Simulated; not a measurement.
# Layer-resolved density of states of six layers of 2H-MoSSe

The density of states of six layers of 2H-MoSSe, projected onto the atoms of each layer (PBE-D3(BJ), 18 × 18 k-points in the plane). Symbols along the top name the layers, the dashed line is the Fermi level. The brightest or darkest 1 % of values share one colour.

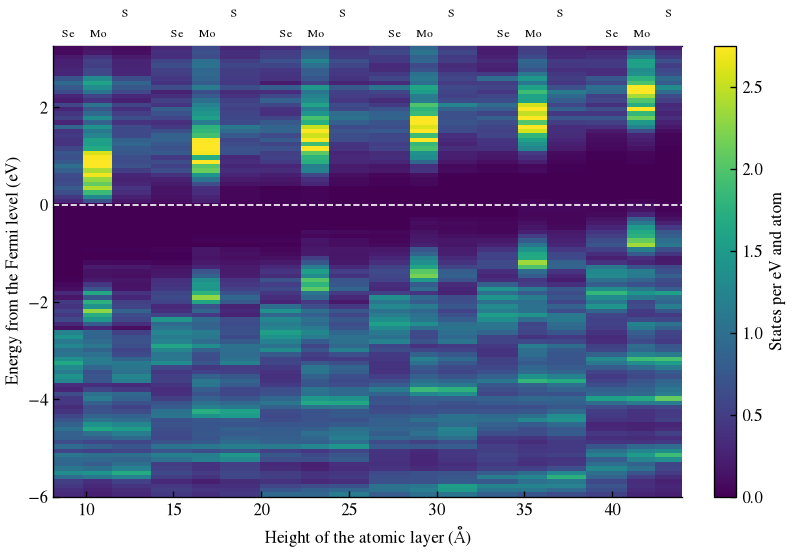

Within 1 eV of the Fermi level the Mo layer at 10.7 Å has the most states, 1.12 per eV and atom, and several layers, among them the Se one at 33.8 Å, the fewest, 0.07. Only some of the empty bands were computed, so the map stops below the last of them and may lack states near its top. The sheet is a model: the run doesn't tell whether it can be made.

Measured cost: 7 min on 4 threads of Arm Neoverse N1, shared host (SCF, bands and DOS, PBE-D3(BJ), MoSeS, 18 atoms, k-mesh 18×18×1, cutoff 420 eV).
